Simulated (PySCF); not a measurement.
```yaml
atoms:
  - { symbol: N, position_ang: [0.3616, 1.4377, 2.3848] }
  - { symbol: C, position_ang: [-0.0750, 1.3326, 1.3331] }
  - { symbol: C, position_ang: [-0.5986, 1.1929, 0.0039] }
  - { symbol: C, position_ang: [-2.1255, 0.9825, -0.0547] }
  - { symbol: Cl, position_ang: [-3.0492, 1.4290, 1.4009] }
  - { symbol: C, position_ang: [-1.9125, -0.5101, -0.2988] }
  - { symbol: C, position_ang: [-0.4267, -0.2300, -0.5941] }
  - { symbol: Si, position_ang: [0.8786, -1.3903, 0.1889] }
  - { symbol: Si, position_ang: [2.9895, -0.4744, -0.0368] }
  - { symbol: H, position_ang: [-0.2210, 2.0229, -0.6008] }
  - { symbol: H, position_ang: [-2.5859, 1.5069, -0.8921] }
  - { symbol: H, position_ang: [-2.0569, -1.0970, 0.6061] }
  - { symbol: H, position_ang: [-2.5010, -0.9470, -1.1025] }
  - { symbol: H, position_ang: [-0.2647, -0.1452, -1.6703] }
  - { symbol: H, position_ang: [0.6778, -2.6575, -0.5318] }
  - { symbol: H, position_ang: [0.4359, -1.6365, 1.5641] }
  - { symbol: H, position_ang: [4.0071, -1.3675, 0.5160] }
  - { symbol: H, position_ang: [3.3300, -0.2678, -1.4504] }
  - { symbol: H, position_ang: [3.1268, 0.8278, 0.6154] }
```

Geometry: GFN2-xTB.

Theory: PBE0/pcSseg-1, SCF density, gas phase, non-relativistic in PySCF.

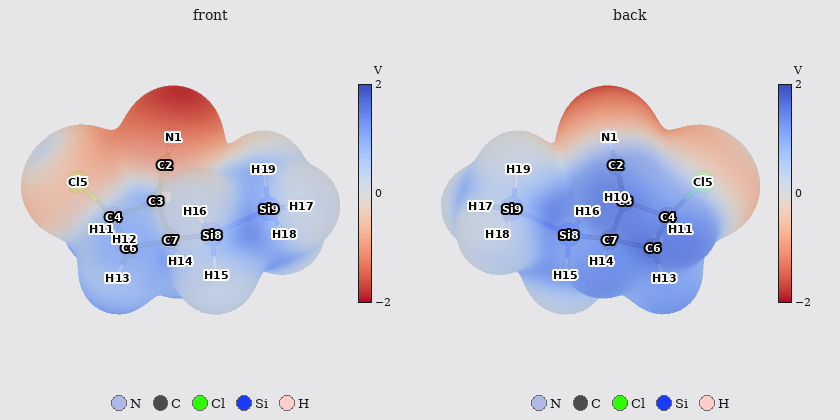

C$_{5}$H$_{10}$ClNSi$_{2}$. The molecular electrostatic potential painted on the density surface at 0.002 e/bohr³, seen from the front and from behind; the colour scale runs from red (negative) to blue (positive).

Question: Which sites attract a positive test charge, and which a negative one?

Answer: A positive charge is drawn to the negative regions and a negative charge to the positive ones. The most negative region (about −1.8 V, or −42 kcal/mol for a unit charge) lies over N1, the most positive (about +1.5 V, or +35 kcal/mol for a unit charge) over the C and H atoms. Cl5 shows a σ-hole: about +0.2 V at the tip opposite its bond, against about −0.6 V, or −14 kcal/mol for a unit charge on its flanks. N1 is a likely acceptor of a hydrogen bond.

Question: What dipole moment does the calculation give?

Answer: Its dipole moment is 4.74 D.

The PBE0/pcSseg-1 NMR shielding run behind this (19 atoms in its input) took 69 s of wall time on one thread of Arm Neoverse V1, with a peak memory of 1.1 GiB. The host was shared, so the time is rough.
